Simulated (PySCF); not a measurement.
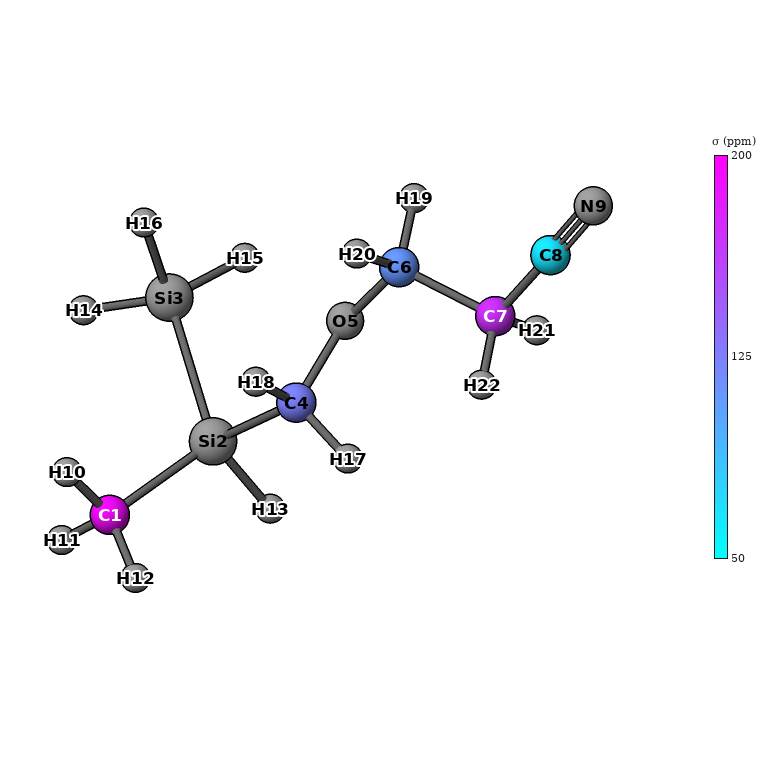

Atoms are coloured by their isotropic NMR shieldings (C only, the others grey). The computed structure is the end point of a GFN2-xTB optimisation. No frequency run is at hand to confirm it as a minimum. Method: GIAO PBE0/pcSseg-1 NMR shielding, non-relativistic, gas phase (PySCF 2.14.0).

Which C atom is the most shielded (lowest chemical shift)?

C1 (193.2 ppm).

Which C atom is the least shielded (highest chemical shift)?

C8 (65.8 ppm).

How wide is the range of C shifts?

127.4 ppm.

Give the isotropic NMR shieldings of the C atoms atom by atom.

| atom | σ (ppm) |
| --- | --- |
| C1 | 193.2 |
| C4 | 123.7 |
| C6 | 111.3 |
| C7 | 171.2 |
| C8 | 65.8 |

The geometry is semi-empirical. Around Si such bond lengths and angles can be off by a tenth of an ångström or more and by several degrees, and values that hang on the shape move with them.

The PBE0/pcSseg-1 NMR shielding run behind this (22 atoms in its input) took 2 min (wall time) on one thread of Arm Neoverse N1, with a peak memory of 1.1 GiB. The host was shared with other jobs, which can slow a run.
